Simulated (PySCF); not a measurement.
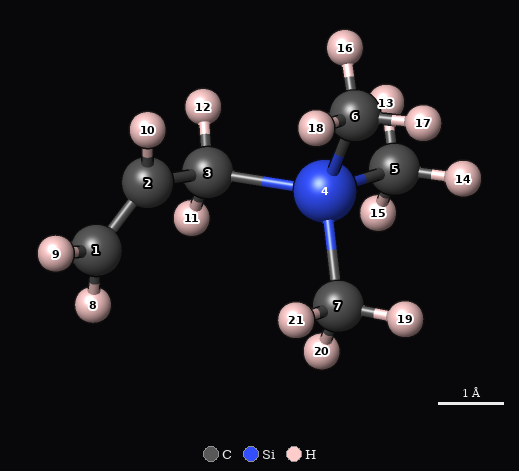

Fig. 1: The input geometry (ball-and-stick view, seen at a tilt; atoms are numbered from 1 in the order of the input). Bond lengths as drawn: C–C 1.34 to 1.49 Å, C–H 1.09 to 1.10 Å and C–Si 1.88 to 1.90 Å.

C6H14Si: NMR shielding calculation

C6H14Si (allyltrimethylsilane), SMILES C=CC[Si](C)(C)C, computed with GIAO PBE0/pcSseg-1 NMR shielding, non-relativistic, gas phase (PySCF 2.14.0).

The geometry comes from this level: PBE0-D3(BJ)/ma-def2-SVP. Figures and captions count atoms from 1; the log counts them from 0 in places.

Input
```
{"job": {"kind": "nmr", "xc": "PBE0", "basis": "pcSseg-1", "pop": false}, "charge": 0, "multiplicity": 1}
C      2.481470    -0.179929    -1.752444
C      1.987459     0.394452    -0.649607
C      1.274393    -0.300954     0.457902
Si    -0.610140    -0.029460     0.403941
C     -1.374514    -0.857746     1.912160
C     -0.973187     1.817820     0.434355
C     -1.292077    -0.794659    -1.171545
H      2.426908    -1.262522    -1.908034
H      2.960874     0.411481    -2.536379
H      2.076203     1.484814    -0.553862
H      1.458600    -1.388539     0.425451
H      1.629781     0.060325     1.439148
H     -0.967472    -0.441651     2.847323
H     -2.467052    -0.717571     1.929756
H     -1.176252    -1.941407     1.911137
H     -0.543225     2.293533     1.330322
H     -2.058897     2.004146     0.445167
H     -0.556433     2.322900    -0.450928
H     -2.380787    -0.644710    -1.246312
H     -1.097830    -1.878491    -1.204795
H     -0.822931    -0.341997    -2.058922
```

The first line tells a small driver script what to run in PySCF; the rest is the geometry in Å.

Machine: 1 CPU thread, shared host.

Run as:
```bash
OMP_NUM_THREADS=1 python <driver script> task.json out
```

The program's output
```
coarse grid: 16824 points
cycle   1  E = -525.9866067713  dE =  2.824e-01  |g| = 5.825e-01  |ddm| = 3.893e+00
cycle   2  E = -525.9747146007  dE =  1.189e-02  |g| = 6.223e-01  |ddm| = 9.806e-01
cycle   3  E = -526.0762807004  dE = -1.016e-01  |g| = 1.886e-02  |ddm| = 5.280e-01
cycle   4  E = -526.0763293984  dE = -4.870e-05  |g| = 1.374e-02  |ddm| = 3.765e-02
cycle   5  E = -526.0763739766  dE = -4.458e-05  |g| = 4.231e-03  |ddm| = 1.588e-02
cycle   6  E = -526.0763782037  dE = -4.227e-06  |g| = 1.267e-03  |ddm| = 4.187e-03
final grid: 154384 points
cycle   7  E = -526.1176580025  dE = -3.304e-05  |g| = 8.845e-03  |ddm| = 2.828e-02
cycle   8  E = -526.1176535548  dE =  4.448e-06  |g| = 9.874e-03  |ddm| = 1.488e-02
cycle   9  E = -526.1176783437  dE = -2.479e-05  |g| = 6.950e-04  |ddm| = 7.649e-03
cycle  10  E = -526.1176784418  dE = -9.813e-08  |g| = 3.218e-04  |ddm| = 8.012e-04
cycle  11  E = -526.1176784682  dE = -2.637e-08  |g| = 4.736e-05  |ddm| = 2.901e-04
cycle  12  E = -526.1176784687  dE = -4.717e-10  |g| = 2.028e-05  |ddm| = 6.237e-05
```

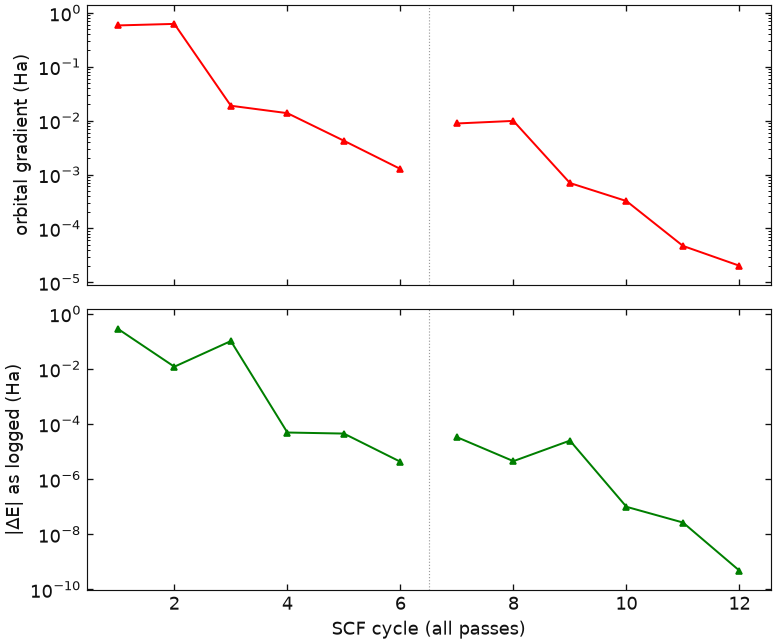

Fig. 2: Convergence of the self-consistent field: orbital gradient and size of the energy change against the SCF cycle. The dotted line marks the change from a coarse to the final integration grid. The first 6 cycles use a coarse grid, the final grid takes over at cycle 7, and the field converges after 12 cycles in all.

```
converged SCF energy = -526.1176784687

GIAO shielding tensors (ppm)
atom      isotropic    diamagn.    paramagn.     s11        s22        s33       span
  0 C       64.610     254.342    -189.732    -48.399     88.997    153.233    201.632
  1 C       39.879     257.493    -217.614    -84.783     44.011    160.408    245.191
  2 C      156.665     255.583     -98.918    139.832    154.255    175.908     36.075
  3 Si     351.484     882.657    -531.172    347.634    348.541    358.278     10.645
  4 C      185.057     255.319     -70.262    182.004    182.696    190.473      8.469
  5 C      187.060     255.976     -68.916    182.797    186.371    192.012      9.215
  6 C      188.050     256.218     -68.168    182.272    186.986    194.893     12.621
  7 H       26.138      31.746      -5.608     22.292     25.384     30.737      8.445
  8 H       26.148      28.839      -2.691     22.876     25.114     30.454      7.579
  9 H       25.318      32.389      -7.071     22.688     24.247     29.017      6.329
 10 H       29.827      34.028      -4.201     26.344     29.135     34.002      7.657
 11 H       29.790      32.723      -2.933     25.963     28.759     34.649      8.686
 12 H       31.262      31.178       0.084     26.962     28.835     37.990     11.028
 13 H       31.200      30.432       0.768     26.986     28.502     38.111     11.125
 14 H       31.271      31.464      -0.192     26.886     28.897     38.031     11.145
 15 H       31.341      31.811      -0.470     27.346     28.448     38.229     10.883
 16 H       31.335      30.988       0.348     27.028     28.695     38.283     11.254
 17 H       31.104      32.817      -1.713     26.491     29.333     37.489     10.998
 18 H       31.415      31.265       0.150     27.069     28.746     38.429     11.360
 19 H       31.502      32.475      -0.973     27.558     28.456     38.492     10.935
 20 H       30.910      33.128      -2.217     26.272     29.377     37.082     10.810
```

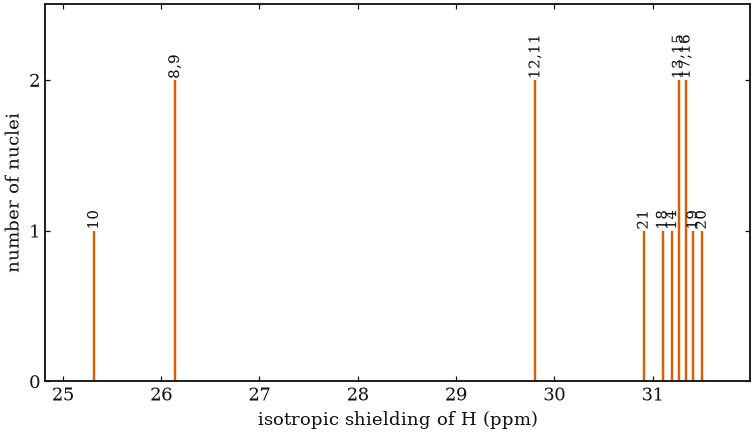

Fig. 3: Isotropic shieldings of the hydrogen nuclei in this fixed geometry, labelled by atom number; shielding grows to the right, so chemical shift grows to the left. The least shielded is H10 (25.3 ppm), the most shielded H20 (31.5 ppm).

Results in brief

- outcome: converged
- total energy: −526.117678 hartree
- HOMO: −6.84 eV
- LUMO: 0.44 eV
- dipole moment: 0.70 D
- isotropic shielding, C: 39.9 to 188.1 ppm
- isotropic shielding, Si: 351.5 ppm
- isotropic shielding, H: 25.3 to 31.5 ppm
- wall time: 21 s
- peak memory: 1.3 GiB

Hardware used: one thread of Arm Neoverse V2. The machine was shared with other jobs.
